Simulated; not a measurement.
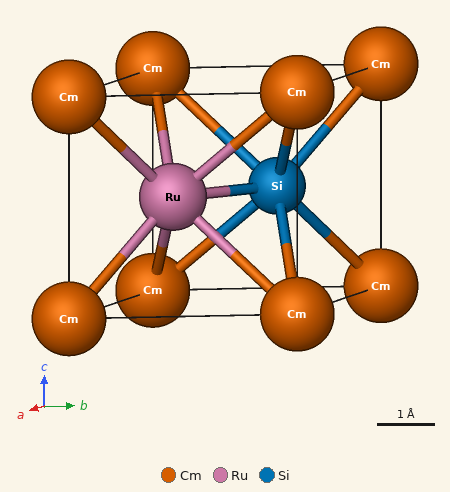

*The input geometry (ball-and-stick view of the cell of the calculation, seen slightly off an axis).*

Near neighbours in the crystal (not all of them lie inside the picture): Cm has 6 Ru at 3.06 Å and 6 Si at 3.06 Å; Ru has 6 Cm at 3.06 Å and 3 Si at 2.35 Å; Si has 6 Cm at 3.06 Å and 3 Ru at 2.35 Å.

# Run report: CmRuSi, geometry relaxation (part 1 of 2)

- system: CmRuSi (P-6m2, 3 atoms in the cell)
- method: DFT PBEsol, scalar-relativistic, plane waves, PAW, spin-polarised

The structure was built on a prototype by a generator; it need not be a known phase. It belongs to a series of runs on one base structure; here: volume × 0.980. Figures and captions count atoms from 1; the log counts them from 0 in places.

## What the program printed
```
Cm: projections on atomic orbitals take those of the free atom [Xe 4f14 5d10] 5f7 6s2 6p6 6d1 7s2, of charge +0.00 (hamiltonian.pseudopotentials.projection_atoms); the dataset's partial waves leave at most 1.5e-4 of an orbital's norm unspanned inside its sphere
Engine: dft, aarch64-unknown-linux-gnu
Pseudopotentials: kind: paw
Pseudopotential: Cm, paw, valence charge 18, recommended cutoff 420 eV (normal), Cm.paw
Pseudopotential: Ru, paw, valence charge 16, recommended cutoff 420 eV (normal), Ru.paw
Pseudopotential: Si, paw, valence charge 4, recommended cutoff 420 eV (normal), Si.paw
Functional definition: PBEsol
  exchange = pbesol_x
  correlation = pbesol_c
Crystal: 3 atoms, lattice volume = 56.367 Å³
Basis set: ecut = 420 eV, 1117 PW (Γ), exchange–correlation on 60×60×54 points (8 copies of the dense FFT grid, shifted against one another)
Bands: 28, of which v1, the nominal top of the filled ones, is band 19 counted from 1 (18 counted from 0)
Symmetry: 12 space group operations
Space group: P-6m2 (ITA 187), of the structure as read, at distance tolerance 3.8e-5 Å
Magnetic group: BNS 187.209 (UNI 1439), of the structure as read, at distance tolerance 3.8e-5 Å
k-points: 70 of 800 (time reversal used)
Non-local potential: Cm, projectors of the file, l = 0: 3, l = 1: 2, l = 2: 2, l = 3: 3
Non-local potential: Ru, projectors of the file, l = 0: 3, l = 1: 2, l = 2: 2, l = 3: 1
Non-local potential: Si, projectors of the file, l = 0: 2, l = 1: 2, l = 2: 2
PAW form: soft (Blöchl's): semilocal exchange-correlation on the pseudo side does not see the compensation charge
PAW frozen core: Cm, regenerated for the run's functional, and the local potential with it (the file was generated under x = pbe(κ = 0.804, μ = 0.2195149727645171), c = pbe(β = 0.06672455060314922))
PAW frozen core: Ru, regenerated for the run's functional, and the local potential with it (the file was generated under x = pbe(κ = 0.804, μ = 0.2195149727645171), c = pbe(β = 0.06672455060314922))
PAW frozen core: Si, regenerated for the run's functional, and the local potential with it (the file was generated under x = pbe(κ = 0.804, μ = 0.2195149727645171), c = pbe(β = 0.06672455060314922))
PAW one-centre angular grid: Cm, 590 points (default); XC on 64 Gauss nodes
PAW one-centre angular grid: Ru, 590 points (default); XC on 64 Gauss nodes
PAW one-centre angular grid: Si, 110 points (default); XC on 64 Gauss nodes
Initial density: superposition of atomic densities (chi_scale 0.1, normalization cell, long waves kept (reshape's long-wave potential 0.00 eV rms))
Starting moments: Σ|m| = 7.27 μB on 1 of 3 sites
Initial wavefunctions: pseudopotential atomic-orbital guess
Functional: x = pbesol(κ = 0.804, μ = 0.12345679012345678), c = pbesol(β = 0.046)
SCF iter   1: F=—  HF=-22438.403643 eV  |F-HF|=—  |Δ(HF+E_count)|=         —  Δρ=1.02e-1 (↑1.02e-1 ↓1.00e-1)  dr2=4.02e1  dr2_m=7.49e-2  M=6.624 μB ∫|m|=6.902 μB  β_m=0.30  ethr=3.10e-3  ⟨swp⟩=5.5  Hψ=15710  notcnv=0
Mixer restart at iter 1: flushing history
preconditioner: auto → Kerker (q_TF=auto, 2.555 Å⁻¹)  [metal: Δε(μ)=0.002 eV  Ē_g=9.478 eV  σ=0.050 eV  W_gap=0.02  n_scr=20 (ndim 8)  ℏωp=26.2 eV  f_vac=0.000  D(μ)=4.03/eV (n_scr^D=46)]
spin=Collinear: Kerker preconditioning applied to the charge; magnetization (m = ρ↑ − ρ↓) channel mixes plain (no charge-response kernel on spin).
SCF iter   2: F=—  HF=-22433.448652 eV  |F-HF|=—  |Δ(HF+E_count)|=    4.95e0  Δρ=2.46e-2 (↑2.39e-2 ↓2.46e-2)  dr2=1.78e0  dr2_m=1.79e-2  M=6.725 μB ∫|m|=6.897 μB  β_m=0.34  ethr=3.10e-3  ⟨swp⟩=3.0  Hψ=9179  notcnv=0  defer=276
SCF iter   3: F=—  HF=-22433.276840 eV  |F-HF|=—  |Δ(HF+E_count)|=   1.72e-1  Δρ=1.03e-2 (↑1.03e-2 ↓9.78e-3)  dr2=1.91e-1  dr2_m=3.60e-3  M=6.786 μB ∫|m|=6.874 μB  β_m=0.67  ethr=3.10e-3  ⟨swp⟩=2.2  Hψ=6322  notcnv=0  defer=273
SCF iter   4: F=—  HF=-22433.311309 eV  |F-HF|=—  |Δ(HF+E_count)|=   3.45e-2  Δρ=5.49e-3 (↑5.49e-3 ↓4.10e-3)  dr2=4.40e-2  dr2_m=1.85e-3  M=6.778 μB ∫|m|=6.864 μB  β_m=0.59  ethr=5.02e-4  ⟨swp⟩=2.0  Hψ=7735  notcnv=0  defer=272
SCF iter   5: F=—  HF=-22433.306707 eV  |F-HF|=—  |Δ(HF+E_count)|=   4.60e-3  Δρ=2.52e-3 (↑2.52e-3 ↓2.07e-3)  dr2=1.08e-2  dr2_m=4.80e-4  M=6.783 μB ∫|m|=6.874 μB  β_m=0.80  ethr=1.16e-4  ⟨swp⟩=2.2  Hψ=6452  notcnv=0  defer=273
SCF iter   6: F=—  HF=-22433.308052 eV  |F-HF|=—  |Δ(HF+E_count)|=   1.34e-3  Δρ=1.09e-3 (↑6.52e-4 ↓1.09e-3)  dr2=3.29e-3  dr2_m=4.83e-5  M=6.785 μB ∫|m|=6.889 μB  β_m=0.84  ethr=2.84e-5  ⟨swp⟩=2.3  Hψ=6400  notcnv=0  defer=273
SCF iter   7: F=—  HF=-22433.308084 eV  |F-HF|=—  |Δ(HF+E_count)|=   3.20e-5  Δρ=2.54e-4 (↑2.54e-4 ↓2.17e-4)  dr2=6.56e-5  dr2_m=1.82e-5  M=6.786 μB ∫|m|=6.898 μB  β_m=0.92  ethr=8.65e-6  ⟨swp⟩=2.0  Hψ=6449  notcnv=0  defer=273
SCF iter   8: F=—  HF=-22433.308081 eV  |F-HF|=—  |Δ(HF+E_count)|=   3.47e-6  Δρ=1.27e-4 (↑1.27e-4 ↓1.06e-4)  dr2=2.36e-5  dr2_m=1.38e-6  M=6.786 μB ∫|m|=6.899 μB  β_m=0.96  ethr=1.73e-7  ⟨swp⟩=2.2  Hψ=6442  notcnv=0  defer=273
SCF iter   9: F=—  HF=-22433.308084 eV  |F-HF|=—  |Δ(HF+E_count)|=   3.39e-6  Δρ=8.22e-5 (↑8.22e-5 ↓5.28e-5)  dr2=8.49e-6  dr2_m=7.57e-7  M=6.785 μB ∫|m|=6.898 μB  β_m=0.98  ethr=6.21e-8  ⟨swp⟩=1.7  Hψ=4885  notcnv=0  defer=273
SCF iter  10: F=—  HF=-22433.308083 eV  |F-HF|=—  |Δ(HF+E_count)|=   8.79e-7  Δρ=1.03e-5 (↑5.52e-6 ↓1.03e-5)  dr2=9.19e-8  dr2_m=1.82e-8  M=6.785 μB ∫|m|=6.899 μB  β_m=0.99  ethr=2.23e-8  ⟨swp⟩=2.2  Hψ=5971  notcnv=0  defer=273
SCF iter  11: F=-22433.308083 eV  HF=-22433.308083 eV  |F-HF|=3.48e-8  |Δ(HF+E_count)|=   1.06e-7  Δρ=4.03e-6 (↑3.19e-6 ↓4.03e-6)  dr2=4.11e-8  dr2_m=7.61e-10  M=6.784 μB ∫|m|=6.898 μB  ethr=2.42e-10  ⟨swp⟩=7.4  Hψ=16891  notcnv=0
SCF 1 converged in 11 iterations: F = -22433.308083 eV  dr2 = 4.11e-8
  greatest PAW one-centre occupation: 0.999 electrons in one spin orbital (limit 2), on the Ru atom at site 1 (counted from 0), in its partial waves of l = 0
relax step   1: F+E_penalty+E_count = -22433.30808323 eV  Δ(F+E_penalty+E_count) = +0.000e0 eV  max|allowed force component| = 1.480e-16 eV/Å  Δτ_max = 0.0000 Å  P = +2.687 GPa  Ω = 56.367 Å³  fix = [volume]  reactions: volume +2.687 GPa  (11 SCF iters, dr2 threshold 1.00e-7 eV, accepted)
Initial density: handed on by an earlier stage of this run
Starting moments: Σ|m| = 7.27 μB on 1 of 3 sites; this step starts from the density that it was given
Initial wavefunctions: those handed on with the density
iter 1 solved again at ethr=1.55e-6 eV; its pass at ethr=3.10e-3 eV (dr2=5.88e-4 eV) is discarded
SCF iter   1: F=—  HF=-22433.310094 eV  |F-HF|=—  |Δ(HF+E_count)|=         —  Δρ=8.94e-4 (↑8.94e-4 ↓8.06e-4)  dr2=4.94e-4  dr2_m=2.62e-4  M=6.770 μB ∫|m|=6.893 μB  β_m=0.65  ethr=1.55e-6  ⟨swp⟩=2.0  Hψ=20217  notcnv=0
preconditioner: auto → Kerker (q_TF=auto, 2.555 Å⁻¹)  [metal: Δε(μ)=0.009 eV  Ē_g=9.246 eV  σ=0.050 eV  W_gap=0.10  n_scr=20 (ndim 8)  ℏωp=26.2 eV  f_vac=0.000  D(μ)=2.26/eV (n_scr^D=20)]
spin=Collinear: Kerker preconditioning applied to the charge; magnetization (m = ρ↑ − ρ↓) channel mixes plain (no charge-response kernel on spin).
SCF iter   2: F=—  HF=-22433.310143 eV  |F-HF|=—  |Δ(HF+E_count)|=   4.91e-5  Δρ=4.04e-4 (↑3.35e-4 ↓4.04e-4)  dr2=1.37e-4  dr2_m=4.15e-5  M=6.770 μB ∫|m|=6.893 μB  β_m=0.58  ethr=1.30e-6  ⟨swp⟩=2.7  Hψ=5728  notcnv=0
SCF iter   3: F=—  HF=-22433.310148 eV  |F-HF|=—  |Δ(HF+E_count)|=   5.21e-6  Δρ=2.07e-4 (↑2.07e-4 ↓1.71e-4)  dr2=4.73e-5  dr2_m=1.10e-5  M=6.769 μB ∫|m|=6.893 μB  β_m=0.66  ethr=3.60e-7  ⟨swp⟩=2.3  Hψ=5640  notcnv=0
SCF iter   4: F=—  HF=-22433.310148 eV  |F-HF|=—  |Δ(HF+E_count)|=   7.36e-7  Δρ=4.45e-5 (↑2.82e-5 ↓4.45e-5)  dr2=1.58e-6  dr2_m=3.03e-7  M=6.769 μB ∫|m|=6.893 μB  β_m=0.83  ethr=1.25e-7  ⟨swp⟩=2.5  Hψ=6046  notcnv=0
SCF iter   5: F=—  HF=-22433.310148 eV  |F-HF|=—  |Δ(HF+E_count)|=   5.77e-7  Δρ=1.26e-5 (↑1.26e-5 ↓1.22e-5)  dr2=8.19e-8  dr2_m=6.20e-8  M=6.768 μB ∫|m|=6.894 μB  β_m=0.90  ethr=4.16e-9  ⟨swp⟩=2.1  Hψ=6230  notcnv=0
SCF iter   6: F=-22433.310148 eV  HF=-22433.310148 eV  |F-HF|=2.16e-7  |Δ(HF+E_count)|=   7.09e-8  Δρ=1.03e-5 (↑6.39e-6 ↓1.03e-5)  dr2=2.29e-7  dr2_m=4.40e-9  M=6.769 μB ∫|m|=6.894 μB  ethr=2.15e-10  ⟨swp⟩=2.0  Hψ=12224  notcnv=0
the search or the solves at the SCF's close seem to have found levels that the self-consistency loop had missed (the run counts 1). By its estimate they hold under 1e-12 electrons; where the run keeps them, the occupations were computed again with them
SCF 2 converged in 6 iterations: F = -22433.310148 eV  dr2 = 2.29e-7
relax step   2: F+E_penalty+E_count = -22433.31014817 eV  Δ(F+E_penalty+E_count) = -2.065e-3 eV  max|allowed force component| = 2.143e-16 eV/Å  Δτ_max = 0.0000 Å  P = +2.292 GPa  Ω = 56.367 Å³  energy of the carried Pulay correction = -7.768e-6 eV  fix = [volume]  reactions: volume +2.292 GPa  (6 SCF iters, dr2 threshold 3.00e-7 eV, accepted)
iter 1 solved again at ethr=1.34e-6 eV; its pass at ethr=3.10e-3 eV (dr2=5.10e-4 eV) is discarded
SCF iter   1: F=—  HF=-22433.310767 eV  |F-HF|=—  |Δ(HF+E_count)|=         —  Δρ=8.80e-4 (↑8.80e-4 ↓7.51e-4)  dr2=4.37e-4  dr2_m=2.39e-4  M=6.752 μB ∫|m|=6.890 μB  β_m=0.65  ethr=1.34e-6  ⟨swp⟩=2.0  Hψ=20363  notcnv=0
preconditioner: auto → Kerker (q_TF=auto, 2.555 Å⁻¹)  [metal: Δε(μ)=0.017 eV  Ē_g=9.238 eV  σ=0.050 eV  W_gap=0.19  n_scr=20 (ndim 8)  ℏωp=26.2 eV  f_vac=0.000  D(μ)=2.42/eV (n_scr^D=20)]
spin=Collinear: Kerker preconditioning applied to the charge; magnetization (m = ρ↑ − ρ↓) channel mixes plain (no charge-response kernel on spin).
SCF iter   2: F=—  HF=-22433.310814 eV  |F-HF|=—  |Δ(HF+E_count)|=   4.73e-5  Δρ=4.01e-4 (↑3.15e-4 ↓4.01e-4)  dr2=1.22e-4  dr2_m=3.95e-5  M=6.752 μB ∫|m|=6.891 μB  β_m=0.58  ethr=1.15e-6  ⟨swp⟩=2.6  Hψ=5545  notcnv=0
SCF iter   3: F=—  HF=-22433.310822 eV  |F-HF|=—  |Δ(HF+E_count)|=   7.16e-6  Δρ=2.21e-4 (↑2.21e-4 ↓1.59e-4)  dr2=4.48e-5  dr2_m=1.17e-5  M=6.750 μB ∫|m|=6.892 μB  β_m=0.67  ethr=3.20e-7  ⟨swp⟩=2.3  Hψ=5713  notcnv=0
SCF iter   4: F=—  HF=-22433.310822 eV  |F-HF|=—  |Δ(HF+E_count)|=   6.44e-7  Δρ=5.29e-5 (↑3.34e-5 ↓5.29e-5)  dr2=1.41e-6  dr2_m=6.39e-7  M=6.749 μB ∫|m|=6.892 μB  β_m=0.83  ethr=1.18e-7  ⟨swp⟩=2.5  Hψ=6076  notcnv=0
SCF iter   5: F=—  HF=-22433.310823 eV  |F-HF|=—  |Δ(HF+E_count)|=   1.01e-6  Δρ=1.53e-5 (↑1.53e-5 ↓1.44e-5)  dr2=9.01e-8  dr2_m=9.63e-8  M=6.749 μB ∫|m|=6.893 μB  β_m=0.91  ethr=3.72e-9  ⟨swp⟩=2.0  Hψ=6114  notcnv=0
SCF iter   6: F=-22433.310823 eV  HF=-22433.310823 eV  |F-HF|=1.78e-7  |Δ(HF+E_count)|=   6.73e-8  Δρ=8.78e-6 (↑6.79e-6 ↓8.78e-6)  dr2=1.85e-7  dr2_m=4.68e-9  M=6.749 μB ∫|m|=6.893 μB  ethr=2.37e-10  ⟨swp⟩=2.0  Hψ=12725  notcnv=0
SCF 3 converged in 6 iterations: F = -22433.310823 eV  dr2 = 1.85e-7
relax step   3: F+E_penalty+E_count = -22433.31082318 eV  Δ(F+E_penalty+E_count) = -6.750e-4 eV  max|allowed force component| = 1.850e-16 eV/Å  Δτ_max = 0.0000 Å  P = +1.929 GPa  Ω = 56.367 Å³  energy of the carried Pulay correction = -1.481e-5 eV  fix = [volume]  reactions: volume +1.929 GPa  (6 SCF iters, dr2 threshold 3.00e-7 eV, accepted)
Initial wavefunctions: pseudopotential atomic-orbital guess (no wavefunctions were taken with the density)
iter 1 solved again at ethr=2.43e-7 eV; its pass at ethr=3.10e-3 eV (dr2=9.22e-5 eV) is discarded
SCF iter   1: F=—  HF=-22433.310840 eV  |F-HF|=—  |Δ(HF+E_count)|=         —  Δρ=1.75e-5 (↑1.75e-5 ↓1.34e-5)  dr2=1.13e-7  dr2_m=6.64e-8  M=6.749 μB ∫|m|=6.893 μB  β_m=0.65  ethr=2.43e-7  ⟨swp⟩=3.0  Hψ=25862  notcnv=0
preconditioner: auto → Kerker (q_TF=auto, 2.555 Å⁻¹)  [metal: Δε(μ)=0.013 eV  Ē_g=9.238 eV  σ=0.050 eV  W_gap=0.15  n_scr=20 (ndim 8)  ℏωp=26.2 eV  f_vac=0.000  D(μ)=2.45/eV (n_scr^D=20)]
spin=Collinear: Kerker preconditioning applied to the charge; magnetization (m = ρ↑ − ρ↓) channel mixes plain (no charge-response kernel on spin).
SCF iter   2: F=—  HF=-22433.310841 eV  |F-HF|=—  |Δ(HF+E_count)|=   8.37e-7  Δρ=6.90e-6 (↑6.90e-6 ↓5.74e-6)  dr2=1.38e-8  dr2_m=1.32e-8  M=6.749 μB ∫|m|=6.893 μB  β_m=0.62  ethr=2.96e-10  ⟨swp⟩=2.1  Hψ=6568  notcnv=0
SCF iter   3: F=—  HF=-22433.310841 eV  |F-HF|=—  |Δ(HF+E_count)|=   1.16e-8  Δρ=2.26e-6 (↑1.36e-6 ↓2.26e-6)  dr2=5.36e-9  dr2_m=9.08e-10  M=6.749 μB ∫|m|=6.893 μB  β_m=0.65  ethr=3.62e-11  ⟨swp⟩=2.0  Hψ=5906  notcnv=0
SCF iter   4: F=—  HF=-22433.310841 eV  |F-HF|=—  |Δ(HF+E_count)|=  3.71e-10  Δρ=1.10e-6 (↑1.10e-6 ↓6.82e-7)  dr2=2.07e-9  dr2_m=1.17e-10  M=6.749 μB ∫|m|=6.893 μB  β_m=0.66  ethr=1.41e-11  ⟨swp⟩=2.4  Hψ=5744  notcnv=0
SCF iter   5: F=—  HF=-22433.310841 eV  |F-HF|=—  |Δ(HF+E_count)|=  4.22e-10  Δρ=4.92e-7 (↑4.89e-7 ↓4.92e-7)  dr2=4.29e-10  dr2_m=3.11e-11  M=6.749 μB ∫|m|=6.893 μB  β_m=0.83  ethr=5.44e-12  ⟨swp⟩=1.5  Hψ=4199  notcnv=0
SCF iter   6: F=—  HF=-22433.310841 eV  |F-HF|=—  |Δ(HF+E_count)|=  4.91e-10  Δρ=2.82e-7 (↑2.08e-7 ↓2.82e-7)  dr2=1.54e-10  dr2_m=1.49e-11  M=6.749 μB ∫|m|=6.893 μB  β_m=0.92  ethr=1.13e-12  ⟨swp⟩=2.0  Hψ=5976  notcnv=0
SCF iter   7: F=—  HF=-22433.310841 eV  |F-HF|=—  |Δ(HF+E_count)|=  2.55e-11  Δρ=5.70e-8 (↑5.70e-8 ↓4.65e-8)  dr2=4.02e-12  dr2_m=7.22e-13  M=6.749 μB ∫|m|=6.893 μB  β_m=0.96  ethr=1.00e-12  ⟨swp⟩=1.8  Hψ=4964  notcnv=0
SCF iter   8: F=-22433.310841 eV  HF=-22433.310841 eV  |F-HF|=7.28e-12  |Δ(HF+E_count)|=  3.64e-12  Δρ=2.72e-8 (↑1.64e-8 ↓2.72e-8)  dr2=1.04e-12  dr2_m=3.73e-14  M=6.749 μB ∫|m|=6.893 μB  ethr=1.00e-12  ⟨swp⟩=2.0  Hψ=10700  notcnv=0
SCF 4 converged in 8 iterations: F = -22433.310841 eV  dr2 = 1.04e-12
relax step   4: F+E_penalty+E_count = -22433.31084084 eV  Δ(F+E_penalty+E_count) = -1.766e-5 eV  max|allowed force component| = 1.974e-16 eV/Å  Δτ_max = 0.0000 Å  P = +1.930 GPa  Ω = 56.367 Å³  fix = [volume]  reactions: volume +1.930 GPa  stress off target by 5.16e-2 GPa on what of the cell is left free  SCF on the basis re-selected at this cell (its energy is not comparable with the rows above)  (8 SCF iters)
```

A run of the PBEsol fixed-volume relaxation behind this (3 atoms in its input) needed 54 s (wall time) on 4 threads (processor not recorded). The program was a development build.
